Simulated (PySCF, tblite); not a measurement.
# H₁₅N₃O₄PSi₃+, a fragment of a glass network as drawn (branched 4): infrared bands, interaction energy and NMR shifts

Aim: the infrared bands, interaction energy and NMR shifts of `O=P(O)(O)N[SiH](N[SiH3])N[SiH3]` with `[OH3+]`. It is drawn as: Si Si Si P, H ends, N bridges.

Programs: tblite 0.8.0 and PySCF 2.14.0. All values are calculated, for the isolated system unless a continuum is named. Atoms count from 0, parts from 1.

### 1 Starting point

26 atoms, charge 1, multiplicity 1; geometry: rigid parts in contact. Parts: 1 = atoms 0–21, `O=P(O)(O)N[SiH](N[SiH3])N[SiH3]`, charge 0; 2 = atoms 22–25, `[OH3+]`, charge 1.

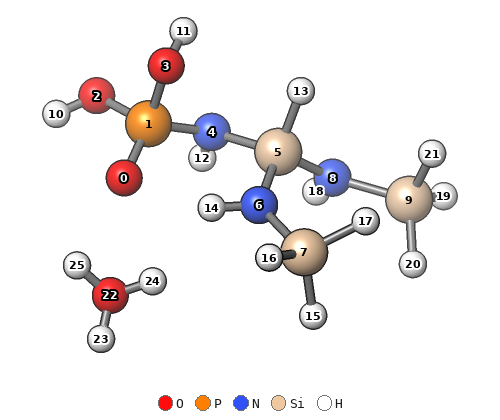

The starting geometry (oxygen red, phosphorus orange, nitrogen blue, silicon light orange, hydrogen white), atoms numbered.

### 2 Docking the parts with GFN2-xTB

The job: settings as JSON, then the geometry in Å.

```
{"job": {"kind": "dock", "xc": "GFN2-xTB", "basis": "xTB"}, "charge": 1, "multiplicity": 1, "parts": [{"atoms": "0-21", "charge": 0, "multiplicity": 1}, {"atoms": "22-25", "charge": 1, "multiplicity": 1}]}
O      2.817475    -0.114378    -1.107421
P      2.488610     0.958058    -0.165546
O      3.768695     1.432866     0.685587
O      1.986476     2.267542    -0.911137
N      1.352574     0.712234     1.003910
Si    -0.213399     0.406900     0.296421
N     -0.078044    -0.598439    -1.082534
Si    -1.237917    -1.475234    -2.027304
N     -1.141038    -0.232159     1.595182
Si    -2.813413    -0.635639     1.483854
H      4.555547     1.057469     0.292066
H      1.744038     2.954975    -0.290627
H      1.680187     0.087386     1.717883
H     -0.743047     1.739121    -0.026972
H      0.875206    -0.653156    -1.420281
H     -1.358273    -2.857517    -1.540672
H     -0.751634    -1.473730    -3.408666
H     -2.524146    -0.788372    -1.894966
H     -0.646501    -0.614203     2.383011
H     -3.290620    -0.673089     2.869033
H     -3.033949    -1.932658     0.837832
H     -3.436827     0.432021     0.711345
O      2.981961    -2.560644    -1.623601
H      3.089302    -3.446303    -2.037670
H      2.061449    -2.223686    -1.704943
H      3.642232    -1.914171    -1.960421
```

With the program's defaults for keys left out, this is: GFN2-xTB search for minima from random contacts, gas phase.

Run with:

```
OMP_NUM_THREADS=1 python cluster_run.py task.json out
```

The driver reads the jobs from task.json and runs them one after another.

Log:

```text
step      E/eV     max force
  0   -1093.99220    2.229
  1   -1094.06023    1.333
  2   -1094.09242    0.498
  3   -1094.12591    0.601
  4   -1094.15732    0.874
  5   -1094.19222    0.689
  6   -1094.21293    0.427
  7   -1094.23582    0.401
  8   -1094.26629    0.606
  9   -1094.31709    0.911
 10   -1094.37915    1.036
 11   -1094.44023    0.692
 12   -1094.48923    1.340
 13   -1094.56445    1.663
 14   -1094.65446    1.249
 15   -1094.82515    0.868
 16   -1094.91396    0.920
 17   -1094.96054    1.413
 18   -1095.05261    1.535
 19   -1095.15612    0.699
 20   -1095.22580    0.479
 21   -1095.25095    0.488
 22   -1095.29669    0.456
 23   -1095.33510    0.407
 24   -1095.36693    0.488
 25   -1095.39556    0.508
 26   -1095.41508    0.348
 27   -1095.42898    0.253
 28   -1095.43987    0.164
 29   -1095.44864    0.204
 30   -1095.45610    0.192
 31   -1095.46274    0.251
 32   -1095.46773    0.182
 33   -1095.47133    0.143
 34   -1095.47394    0.113
 35   -1095.47814    0.161
 36   -1095.48189    0.164
 37   -1095.48566    0.164
 38   -1095.48897    0.140
 39   -1095.49217    0.121
 40   -1095.49466    0.095
 41   -1095.49653    0.104
 42   -1095.49832    0.112
 43   -1095.50048    0.142
 44   -1095.50312    0.164
 45   -1095.50624    0.172
 46   -1095.50976    0.173
 47   -1095.51338    0.130
 48   -1095.51647    0.149
 49   -1095.51904    0.122
 50   -1095.52151    0.113
 51   -1095.52459    0.169
 52   -1095.52863    0.210
 53   -1095.53372    0.189
 54   -1095.53770    0.178
 55   -1095.54119    0.137
 56   -1095.54402    0.161
 57   -1095.54679    0.178
 58   -1095.54943    0.115
 59   -1095.55257    0.090
 60   -1095.55532    0.157
 61   -1095.55778    0.143
 62   -1095.55939    0.085
 63   -1095.56044    0.064
 64   -1095.56135    0.110
 65   -1095.56279    0.123
 66   -1095.56444    0.112
 67   -1095.56594    0.078
 68   -1095.56693    0.065
 69   -1095.56784    0.070
 70   -1095.56911    0.086
 71   -1095.57076    0.083
 72   -1095.57189    0.057
 73   -1095.57263    0.053
 74   -1095.57321    0.044
 75   -1095.57375    0.040
 76   -1095.57425    0.050
 77   -1095.57471    0.058
 78   -1095.57517    0.065
 79   -1095.57559    0.055
 80   -1095.57600    0.035
 81   -1095.57640    0.043
 82   -1095.57682    0.046
 83   -1095.57736    0.058
 84   -1095.57798    0.068
 85   -1095.57875    0.074
 86   -1095.57978    0.085
 87   -1095.58117    0.111
 88   -1095.58268    0.094
 89   -1095.58394    0.083
 90   -1095.58493    0.067
 91   -1095.58572    0.114
 92   -1095.58673    0.080
 93   -1095.58779    0.077
 94   -1095.58920    0.055
 95   -1095.58974    0.078
 96   -1095.59058    0.049
 97   -1095.59140    0.056
 98   -1095.59198    0.064
 99   -1095.59272    0.066
100   -1095.59362    0.060
101   -1095.59473    0.044
102   -1095.59534    0.051
103   -1095.59613    0.059
104   -1095.59691    0.064
105   -1095.59781    0.069
106   -1095.59870    0.060
107   -1095.59961    0.069
108   -1095.60050    0.063
109   -1095.60132    0.056
110   -1095.60198    0.067
111   -1095.60255    0.059
112   -1095.60314    0.049
113   -1095.60385    0.062
114   -1095.60455    0.055
115   -1095.60509    0.056
116   -1095.60548    0.040
117   -1095.60589    0.048
118   -1095.60640    0.053
119   -1095.60695    0.053
120   -1095.60740    0.034
121   -1095.60773    0.040
122   -1095.60810    0.044
123   -1095.60860    0.046
124   -1095.60910    0.048
125   -1095.60943    0.032
126   -1095.60963    0.035
127   -1095.60983    0.040
128   -1095.61008    0.037
129   -1095.61036    0.038
130   -1095.61061    0.031
131   -1095.61084    0.037
132   -1095.61108    0.042
133   -1095.61137    0.049
134   -1095.61170    0.041
135   -1095.61206    0.040
136   -1095.61239    0.040
137   -1095.61270    0.042
138   -1095.61299    0.035
139   -1095.61327    0.039
140   -1095.61356    0.042
141   -1095.61394    0.043
142   -1095.61435    0.039
143   -1095.61471    0.039
144   -1095.61502    0.036
145   -1095.61537    0.052
146   -1095.61578    0.060
147   -1095.61619    0.048
148   -1095.61648    0.036
149   -1095.61669    0.031
150   -1095.61688    0.037
151   -1095.61710    0.042
152   -1095.61736    0.040
153   -1095.61766    0.042
154   -1095.61804    0.053
155   -1095.61848    0.050
156   -1095.61890    0.038
157   -1095.61926    0.043
158   -1095.61960    0.043
159   -1095.61998    0.044
160   -1095.62038    0.044
161   -1095.62074    0.061
162   -1095.62105    0.034
163   -1095.62138    0.031
164   -1095.62168    0.038
165   -1095.62202    0.043
166   -1095.62240    0.048
167   -1095.62278    0.041
168   -1095.62317    0.048
169   -1095.62352    0.052
170   -1095.62385    0.064
171   -1095.62417    0.038
172   -1095.62454    0.045
173   -1095.62501    0.041
174   -1095.62549    0.044
175   -1095.62585    0.040
176   -1095.62616    0.035
177   -1095.62649    0.043
178   -1095.62696    0.053
179   -1095.62759    0.064
180   -1095.62824    0.063
181   -1095.62876    0.054
182   -1095.62917    0.061
183   -1095.62957    0.059
184   -1095.63003    0.055
185   -1095.63053    0.054
186   -1095.63094    0.048
187   -1095.63122    0.052
188   -1095.63158    0.051
189   -1095.63186    0.039
190   -1095.63207    0.030
191   -1095.63222    0.030
192   -1095.63236    0.032
193   -1095.63252    0.035
194   -1095.63269    0.028
195   -1095.63287    0.025
196   -1095.63304    0.034
197   -1095.63324    0.050
198   -1095.63350    0.058
199   -1095.63375    0.043
200   -1095.63398    0.043
201   -1095.63398    0.043
202   -1095.63580    0.378
203   -1095.63329    0.213
204   -1095.63568    0.105
205   -1095.63690    0.086
206   -1095.63743    0.105
207   -1095.63799    0.062
208   -1095.63640    0.518
209   -1095.63734    0.122
210   -1095.63809    0.094
211   -1095.63912    0.028
212   -1095.63956    0.111
213   -1095.63964    0.275
214   -1095.64034    0.082
215   -1095.64059    0.034
216   -1095.64089    0.104
217   -1095.64129    0.045
218   -1095.64059    0.282
219   -1095.64195    0.063
220   -1095.64195    0.206
221   -1095.64313    0.106
222   -1095.64498    0.240
223   -1095.64818    0.235
224   -1095.65247    0.303
225   -1095.65574    0.244
226   -1095.65773    0.516
227   -1095.66425    0.431
228   -1095.66118    0.673
229   -1095.66457    0.527
230   -1095.67116    0.460
231   -1095.67588    0.397
232   -1095.65370    0.904
233   -1095.67980    0.351
234   -1095.65587    0.713
235   -1095.68105    0.352
236   -1095.67511    0.354
237   -1095.67888    0.368
238   -1095.67236    0.600
239   -1095.68222    0.227
240   -1095.68698    0.269
241   -1095.68576    0.479
242   -1095.69204    0.189
243   -1095.69276    0.265
244   -1095.69479    0.134
245   -1095.69622    0.150
246   -1095.69762    0.224
247   -1095.69922    0.188
248   -1095.70325    0.213
249   -1095.70360    0.246
250   -1095.70599    0.431
251   -1095.70778    0.303
252   -1095.70777    0.313
253   -1095.70542    0.492
254   -1095.70907    0.282
255   -1095.70952    0.401
256   -1095.71182    0.184
257   -1095.71322    0.242
258   -1095.71623    0.102
259   -1095.71642    0.247
260   -1095.71794    0.189
261   -1095.71805    0.166
262   -1095.72043    0.141
263   -1095.72128    0.204
264   -1095.72341    0.084
265   -1095.72385    0.284
266   -1095.72649    0.140
267   -1095.72421    0.285
268   -1095.72585    0.302
269   -1095.72358    0.412
270   -1095.72936    0.121
271   -1095.72888    0.184
272   -1095.73131    0.085
273   -1095.73164    0.087
274   -1095.73276    0.110
275   -1095.73350    0.159
276   -1095.73369    0.168
277   -1095.73432    0.097
278   -1095.73476    0.066
279   -1095.73535    0.077
280   -1095.73593    0.113
281   -1095.73686    0.068
282   -1095.73686    0.068
283   -1095.73827    0.832
284   -1095.73990    0.716
285   -1095.74300    0.239
286   -1095.74633    0.046
287   -1095.73941    0.829
288   -1095.74781    0.051
289   -1095.74857    0.060
290   -1095.74888    0.371
291   -1095.75008    0.061
292   -1095.75042    0.060
293   -1095.75046    0.146
294   -1095.75088    0.062
295   -1095.75087    0.042
296   -1095.75102    0.021
297   -1095.75105    0.020
298   -1095.75108    0.012

distinct minima (kcal/mol above the lowest): 0.00 2.23 2.43 6.99
binding energy -66.078 kcal/mol
```

Wall time 68 s (1 thread of Intel Xeon 6975P-C, shared host).

The steps of the relaxation:

```
step  energy from step 0 (eV)  largest force (eV/Å)
   0                   0.0000                2.2283
  12                  -0.4970                1.3393
  24                  -1.3747                0.4879
  36                  -1.4897                0.1634
  48                  -1.5243                0.1497
  60                  -1.5631                0.1569
  72                  -1.5797                0.0564
  84                  -1.5858                0.0681
  96                  -1.5984                0.0485
 108                  -1.6083                0.0635
 120                  -1.6152                0.0344
 132                  -1.6189                0.0424
 144                  -1.6228                0.0358
 156                  -1.6267                0.0381
 168                  -1.6310                0.0489
 180                  -1.6360                0.0634
 192                  -1.6402                0.0313
 204                  -1.6435                0.1049
 216                  -1.6487                0.1041
 228                  -1.6690                0.6731
 240                  -1.6948                0.2686
 252                  -1.7156                0.3137
 264                  -1.7312                0.0848
 276                  -1.7415                0.1679
 288                  -1.7556                0.0508
 298                  -1.7589                0.0117
```

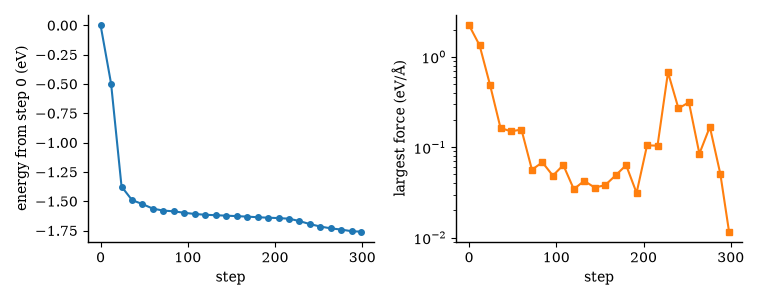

Energy and force, step by step.

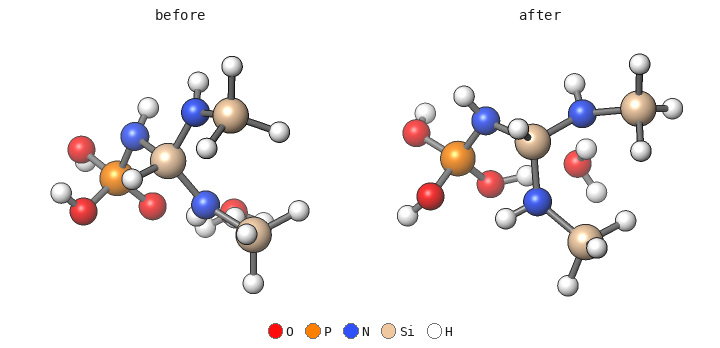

The geometry before (left) and after (right).

Distances of close pairs at the start and the end, largest changes first:

```
   bond  before (Å)  after (Å)  change (Å)
 O0–H25       2.156      1.046      -1.110
O22–H25       0.984      1.459      +0.475
  O0–P1       1.465      1.529      +0.064
 N8–Si9       1.724      1.769      +0.045
  P1–O2       1.609      1.571      -0.038
  P1–N4       1.649      1.612      -0.037
 N4–Si5       1.745      1.780      +0.035
 N6–Si7       1.734      1.762      +0.028
```

Bonds of the start that broke: O22–H25.

Bonds that formed: O0–H25.

Contacts between the parts in the structure taken on (a selection, picked against the atoms' radii; other short pairs can be missing):

```
   atoms  distance (Å)  kind (by distance and angle)  angle (°)
O0···H25          1.05              bonding distance          –
H24···N8          1.92                 hydrogen bond        162
```

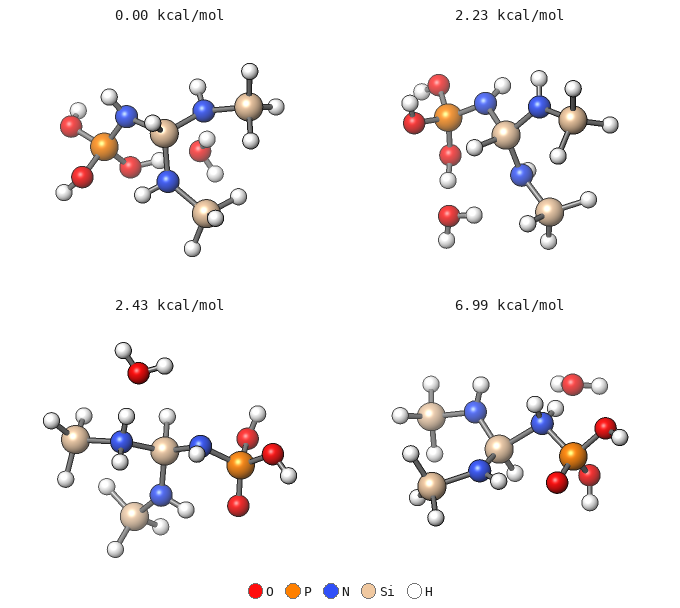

The minima found from 4 starts, with xTB energies counted from the lowest.

### 3 Harmonic vibrations: GFN2-xTB

The job: settings as JSON, then the geometry in Å.

```
{"job": {"kind": "ir", "xc": "GFN2-xTB", "basis": "xTB"}, "charge": 1, "multiplicity": 1, "parts": [{"atoms": "0-21", "charge": 0, "multiplicity": 1}, {"atoms": "22-25", "charge": 1, "multiplicity": 1}]}
O      2.731132     0.345733    -0.839468
P      2.141377     1.444640     0.044776
O      3.304463     2.144059     0.836402
O      1.589603     2.604285    -0.853061
N      1.006746     0.908934     1.056270
Si    -0.449582     0.138847     0.382276
N     -0.212914     0.128231    -1.315502
Si    -0.899706    -0.890301    -2.578873
N     -0.316857    -1.482453     0.949654
Si    -1.632658    -2.664467     0.954864
H      3.917893     1.577051     1.305171
H      2.247946     3.106153    -1.341415
H      0.854382     1.522706     1.834854
H     -1.566561     0.941984     0.876133
H      0.032192     1.039323    -1.670445
H     -0.598504    -2.268934    -2.178034
H     -0.150163    -0.492847    -3.770154
H     -2.338807    -0.664392    -2.687337
H      0.268096    -1.579462     1.768206
H     -2.340670    -2.597224     2.229643
H     -0.936417    -3.937794     0.766364
H     -2.465152    -2.272448    -0.174242
O      2.037975    -2.047060    -0.582846
H      1.931951    -2.463326    -1.443813
H      1.162150    -2.026762    -0.148732
H      2.451994    -0.656781    -0.735143
```

Level: GFN2-xTB harmonic vibrations, gas phase.

Log:

```text
mode    cm-1     km/mol
  1      40.4      1.34
  2      45.4      0.02
  3      53.0      3.56
  4      64.8      1.53
  5      67.0      1.96
  6     102.9      1.22
  7     116.2      5.14
  8     135.8      2.84
  9     140.8      4.39
 10     163.5      3.54
 11     179.8      1.21
 12     189.9      5.78
 13     203.0     24.96
 14     229.1    130.42
 15     243.4     18.82
 16     285.3      5.86
 17     294.1    120.30
 18     316.4     19.59
 19     326.6     47.18
 20     347.5     17.74
 21     382.1     76.90
 22     393.4    143.82
 23     409.9     58.16
 24     472.1     85.62
 25     484.2     42.13
 26     521.5    110.16
 27     531.0      0.62
 28     566.6     18.04
 29     570.5     53.47
 30     576.5    129.96
 31     601.4     88.08
 32     627.4     62.27
 33     635.0    118.18
 34     664.9     25.48
 35     706.6     64.00
 36     727.5    102.29
 37     738.2    116.36
 38     747.4    365.42
 39     748.9    241.34
 40     766.8    279.25
 41     777.6     86.30
 42     790.8    143.31
 43     807.3    755.69
 44     836.5     29.05
 45     845.7    144.57
 46     881.1    135.29
 47     899.7    153.71
 48     948.4    247.44
 49     960.4    302.24
 50     987.4    186.47
 51    1008.4    485.57
 52    1064.7    371.07
 53    1156.4    490.05
 54    1168.1    134.13
 55    1190.0    149.80
 56    1217.4    422.10
 57    1462.9    110.26
 58    2007.2   2663.57
 59    2221.6    368.23
 60    2262.5    181.65
 61    2268.7    292.79
 62    2272.3     76.33
 63    2281.0    366.84
 64    2292.3    315.03
 65    2322.1    319.23
 66    3246.5    482.59
 67    3430.3      3.14
 68    3467.6      5.39
 69    3516.9     13.59
 70    3531.5    106.75
 71    3587.6     98.93
 72    3594.5     39.97
```

Run time: 6 s. Hardware: 1 thread of Intel Xeon 6975P-C, shared host; peak memory 0.19 GiB.

The strongest bands and the atoms that carry them:

```
cm⁻¹  km/mol                                   atoms
 807   755.7  H15 21 %, H17 17 %, H16 16 %, H20 13 %
1008   485.6             N6 39 %, Si5 23 %, H14 14 %
1156   490.1             H18 56 %, N8 19 %, H12 11 %
1217   422.1             H14 37 %, H25 28 %, N6 13 %
2007  2663.6                                H25 90 %
3246   482.6                                H24 93 %
```

Strongest bands of the parts alone (cm⁻¹, km/mol): part 1: 824 (533), 1231 (525), 2222 (650); part 2: 955 (688), 3259 (370), 3260 (369).

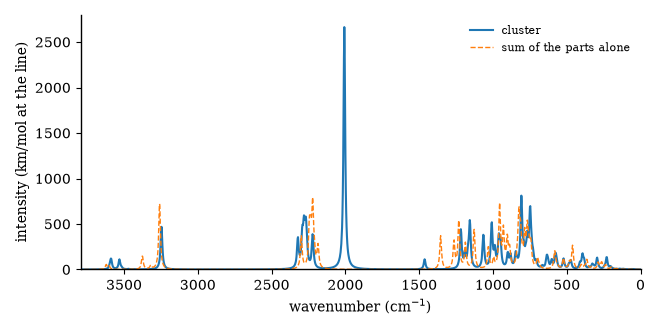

Infrared spectrum, unscaled, lines 14 cm⁻¹ wide, with the parts alone dashed.

On forming the cluster at 298.15 K and 1 atm (harmonic, kcal/mol): zero-point energy +1.28, all enthalpy terms beyond the electronic energy +0.47, −TΔS +11.03.

(Part 1 of 4 ends here.)
